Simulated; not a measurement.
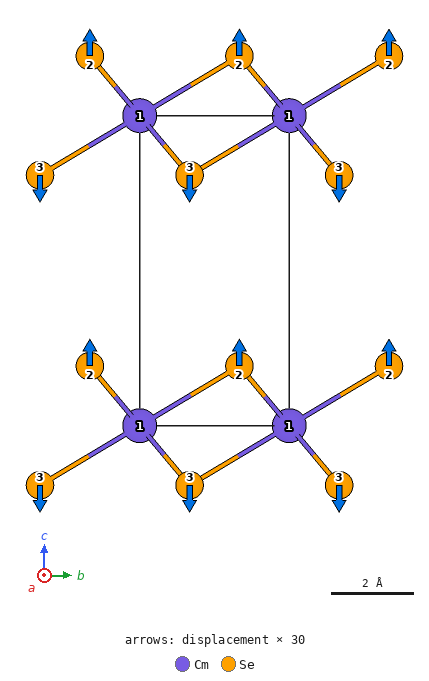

A relaxation of crystalline CmSe$_{2}$ (built on the CdI2 type) (coarse preliminary run). The starting structure is drawn; blue arrows show the displacements (the part carried along by the change of the cell is left out), magnified 30 times.

Style: ball-and-stick. Shown: the cell of the calculation, along the a axis.

Case: volume 40.122 Å^3/atom.

Level of theory: DFT PBE+U, scalar-relativistic, plane waves, PAW. Set-up: plane-wave cutoff 420 eV; k-point mesh 6 × 6 × 4; occupations gaussian; smearing width 0.05 eV; U Cm 2.0 eV; collinear spin; cell relaxed at fixed volume; force threshold 0.01 eV/Å; at most 40 steps.

Q: Which element moves most?

A: Selenium: up to 0.023 Å, against 0.000 Å for curium.

Q: What happened in the run?

A: After 3 accepted moves (4 points after the start) the energy has fallen by 4.1 meV per cell of the calculation. Largest force component: 0.11 eV/Å at the start, 0.0052 eV/Å at the end. Pressure: 0.50 GPa at the start and −0.06 GPa at the end. At 1 point the geometry stayed and the basis and grid were re-selected for the new cell (energy shift of less than 0.05 meV per cell of the calculation at most each time). The largest moves relative to the cell, 0.023 Å, are those of Se2 and Se3. Se3 goes along −c. Cm stays in place. The drawn cell changes at constant volume: a = b 4.262 → 4.286 Å (+0.6 %), c 7.651 → 7.566 Å (−1.1 %). Near-neighbour distances that change, for instance: Cm1–Se2 2.866 → 2.881 Å. The space group stays P-3m1 (No. 164). The run may lie on a higher electronic state than the lowest, so the end point isn't shown to be the ground-state structure.

Cost: the PBE+U fixed-volume relaxation behind this (3 atoms in its input) took 49 s (wall time) on 2 threads of Arm Neoverse V1, with a peak memory of 0.58 GiB. Command: `dft run input.yaml --threads 2 --pin off --max-ram 3072MiB --backend cpu --events-out ev --progress --plain --runs-dir out`. The host was shared, and the program was a development build.
